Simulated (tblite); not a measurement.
## C5H7FSi: relaxed scan

- system: C5H7FSi
- method: GFN2-xTB relaxed scan under a harmonic restraint, gas phase (tblite 0.8.0)

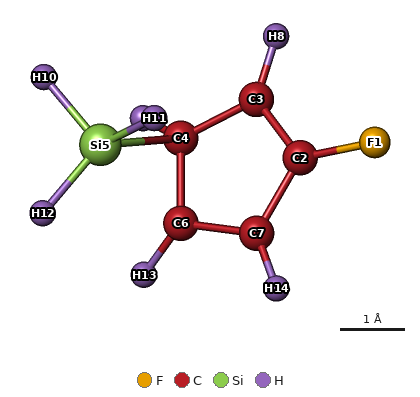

Fig. 1: The structure (ball-and-stick view, seen at a tilt; atoms are numbered from 1 in the order of the input). Bond lengths as drawn: C–C 1.39 to 1.45 Å, C–F 1.35 Å, C–H 1.07 Å, C–Si 2.11 Å and H–Si 1.45 to 1.47 Å.

Input:
```
{"job": {"xc": "GFN2-xTB", "basis": "xTB", "coordinate": [["d", [4, 3], 1], ["d", [4, 5], -1]], "kind": "drive"}, "charge": 0, "multiplicity": 1}
F      3.863994     0.616330     1.860102
C      2.821467     0.762245     1.018313
C      1.495732     0.832298     1.414776
C      0.718789     0.927378     0.247345
Si     0.717926    -0.967768    -0.686518
C      1.636123     0.926251    -0.881636
C      2.937244     0.830625    -0.360235
H      1.132327     0.799573     2.423802
H     -0.287728     1.301731     0.212770
H     -0.664654    -1.292800    -0.306184
H      1.692090    -1.724739     0.079119
H      0.762909    -1.264802    -2.123341
H      1.402264     1.307834    -1.858402
H      3.849532     0.792471    -0.923231
```

The first line tells a small driver script what to run in tblite; the rest is the geometry in Å.

Hardware: 1 CPU thread, shared host.

Launched with:
```bash
OMP_NUM_THREADS=1 python <driver script> task.json out
```

The program's output:
```
point  coordinate     E/eV
  0      0.123     -562.90416
  1      0.234     -562.96176
  2      0.344     -563.04324
  3      0.444     -563.11687
  4      0.541     -563.18096
  5      0.635     -563.22863
  6      0.729     -563.26010
  7      0.820     -563.27049
```

Results in brief:

- outcome: converged
- wall time: 1.9 s
- peak memory: 0.19 GiB

Hardware: one thread of Arm Neoverse N1. The machine was shared with other jobs.
